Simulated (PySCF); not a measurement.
## NMR shielding calculation of C₅H₉NO

System: C₅H₉NO (2-piperidone), SMILES O=C1CCCCN1.
Method: GIAO PBE0/pcSseg-1 NMR shielding, non-relativistic, gas phase (PySCF 2.14.0).

The geometry comes from this level: GFN2-xTB, MD frame at 250 fs, 300 K. It belongs to a series of runs on one base structure; here: MD frame at 250 fs, 300 K. Figures and captions count atoms from 1; the log counts them from 0 in places.

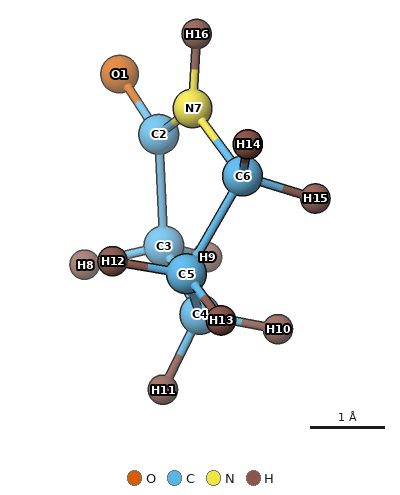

**Figure 1.** The input geometry (ball-and-stick view, seen at an oblique angle; atoms are numbered from 1 in the order of the input). Bond lengths as drawn: C–C 1.51 to 1.57 Å, C–H 1.05 to 1.16 Å, C–N 1.39 to 1.43 Å, C–O 1.22 Å and H–N 1.02 Å.

## Input
```
{"job": {"kind": "nmr", "xc": "PBE0", "basis": "pcSseg-1", "pop": false}, "charge": 0, "multiplicity": 1}
O      1.962800     1.195200    -0.326400
C      0.965300     0.606400     0.060100
C      0.870200    -0.957100     0.069100
C     -0.524200    -1.536500     0.359600
C     -1.661700    -0.594900     0.050800
C     -1.353300     0.645900     0.902700
N     -0.192900     1.298900     0.391500
H      1.271000    -1.268800    -0.977500
H      1.555800    -1.369900     0.742500
H     -0.647900    -1.785000     1.408800
H     -0.596400    -2.549700    -0.190500
H     -1.687400    -0.335800    -0.961600
H     -2.629300    -0.995600     0.383500
H     -2.231000     1.361200     0.879700
H     -1.212200     0.211100     1.911200
H     -0.021500     2.301600     0.501600
```

The first line tells a small driver script what to run in PySCF; the rest is the geometry in Å.

Hardware: 1 CPU thread, shared host.

Launch command:
```bash
OMP_NUM_THREADS=1 python <driver script> task.json out
```

## The program's output
```
coarse grid: 13160 points
cycle   1  E = -325.3200909033  dE =  1.014e+00  |g| = 8.438e-01  |ddm| = 3.497e+00
cycle   2  E = -324.8339997288  dE =  4.861e-01  |g| = 1.778e+00  |ddm| = 2.397e+00
cycle   3  E = -325.4556688085  dE = -6.217e-01  |g| = 2.123e-01  |ddm| = 1.850e+00
cycle   4  E = -325.4646817016  dE = -9.013e-03  |g| = 8.434e-02  |ddm| = 2.219e-01
cycle   5  E = -325.4661585272  dE = -1.477e-03  |g| = 1.774e-02  |ddm| = 6.482e-02
cycle   6  E = -325.4662217565  dE = -6.323e-05  |g| = 6.719e-03  |ddm| = 1.700e-02
cycle   7  E = -325.4662311325  dE = -9.376e-06  |g| = 1.279e-03  |ddm| = 5.241e-03
final grid: 126592 points
cycle   8  E = -325.5175994338  dE = -2.094e-05  |g| = 1.386e-02  |ddm| = 2.926e-02
cycle   9  E = -325.5174892376  dE =  1.102e-04  |g| = 2.761e-02  |ddm| = 3.035e-02
cycle  10  E = -325.5176374624  dE = -1.482e-04  |g| = 2.347e-03  |ddm| = 2.128e-02
cycle  11  E = -325.5176386638  dE = -1.201e-06  |g| = 2.642e-04  |ddm| = 1.862e-03
cycle  12  E = -325.5176386791  dE = -1.532e-08  |g| = 6.549e-05  |ddm| = 3.196e-04
cycle  13  E = -325.5176386798  dE = -7.160e-10  |g| = 3.459e-05  |ddm| = 7.669e-05
cycle  14  E = -325.5176386800  dE = -2.381e-10  |g| = 6.312e-06  |ddm| = 2.821e-05
```

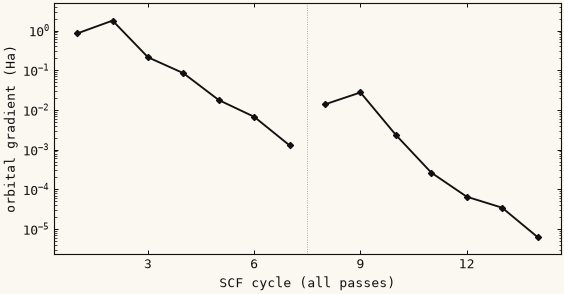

**Figure 2.** Convergence of the self-consistent field: orbital gradient against the SCF cycle. The dotted line marks the change from a coarse to the final integration grid. The first 7 cycles use a coarse grid, the final grid takes over at cycle 8, and the field converges after 14 cycles in all.

```
converged SCF energy = -325.5176386800

GIAO shielding tensors (ppm)
atom      isotropic    diamagn.    paramagn.     s11        s22        s33       span
  0 O     -114.621     398.950    -513.571   -401.698   -241.243    299.077    700.775
  1 C       10.822     244.880    -234.058    -80.935     19.527     93.875    174.810
  2 C      148.232     248.439    -100.208    128.408    144.498    171.789     43.381
  3 C      155.012     247.168     -92.156    144.166    155.186    165.683     21.517
  4 C      157.712     247.725     -90.013    144.814    161.302    167.019     22.205
  5 C      136.081     244.735    -108.654    126.547    138.766    142.929     16.382
  6 N      125.097     327.225    -202.128     19.596    136.343    219.351    199.755
  7 H       27.730      28.210      -0.480     23.239     27.017     32.934      9.695
  8 H       29.855      30.389      -0.534     25.826     29.108     34.631      8.805
  9 H       30.140      30.738      -0.598     25.963     28.969     35.487      9.523
 10 H       28.338      27.489       0.850     23.360     26.553     35.102     11.741
 11 H       31.186      31.492      -0.305     27.914     28.855     36.789      8.875
 12 H       30.020      29.243       0.777     25.552     27.627     36.882     11.329
 13 H       27.425      27.597      -0.172     22.468     26.473     33.333     10.864
 14 H       28.156      29.524      -1.369     24.749     26.547     33.172      8.423
 15 H       26.274      31.903      -5.629     21.558     24.449     32.814     11.256
```

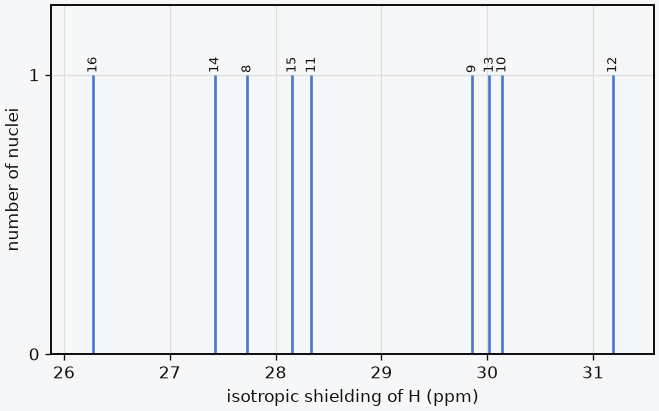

**Figure 3.** Isotropic shieldings of the hydrogen nuclei in this fixed geometry, labelled by atom number; shielding grows to the right, so chemical shift grows to the left. The least shielded is H16 (26.3 ppm), the most shielded H12 (31.2 ppm).

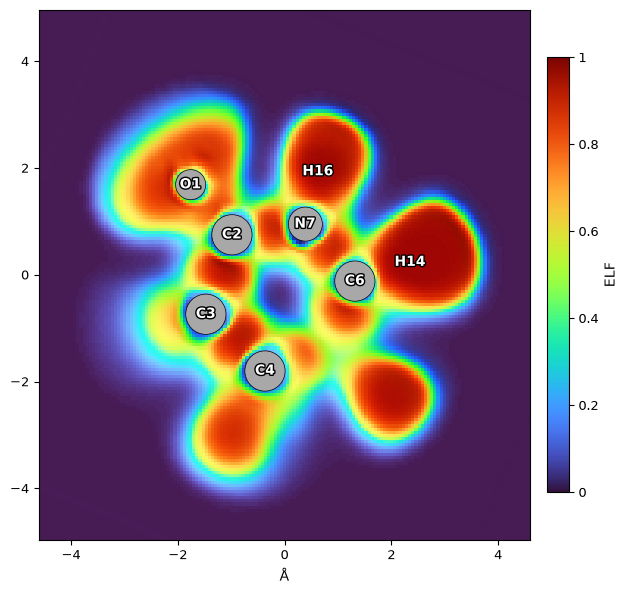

**Figure 4.** ELF on the plane of atoms C3, C2 and N7. Grey discs, where drawn, cover atomic cores. The section cuts through O, C, N and H sites. C–O (1.22 Å): the ELF peaks at about 0.85 between the atoms; a double or triple bond. C–N (1.39 Å): the ELF peaks at about 0.90 between the atoms (a covalent bond). N–H (1.02 Å): the ELF climbs to about 1 towards the hydrogen, as it does in any bond to H (a covalent bond by its length).

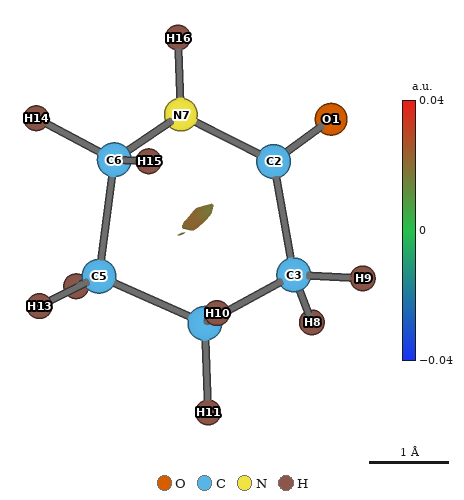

**Figure 5.** Non-covalent interaction (NCI) plot: the surface where the reduced density gradient is 0.4, for densities under 0.05 a.u., coloured by sign(λ₂)ρ; seen at a tilt.

## Key numbers

- outcome: converged
- total energy: −325.517639 hartree
- HOMO: −7.13 eV
- LUMO: 0.49 eV
- dipole moment: 3.95 D
- isotropic shielding, O: −114.6 ppm
- isotropic shielding, C: 10.8 to 157.7 ppm
- isotropic shielding, N: 125.1 ppm
- isotropic shielding, H: 26.3 to 31.2 ppm
- wall time: 65 s
- peak memory: 0.74 GiB

Hardware: one thread of Intel Xeon at 2.5 GHz. The machine was shared with other jobs.
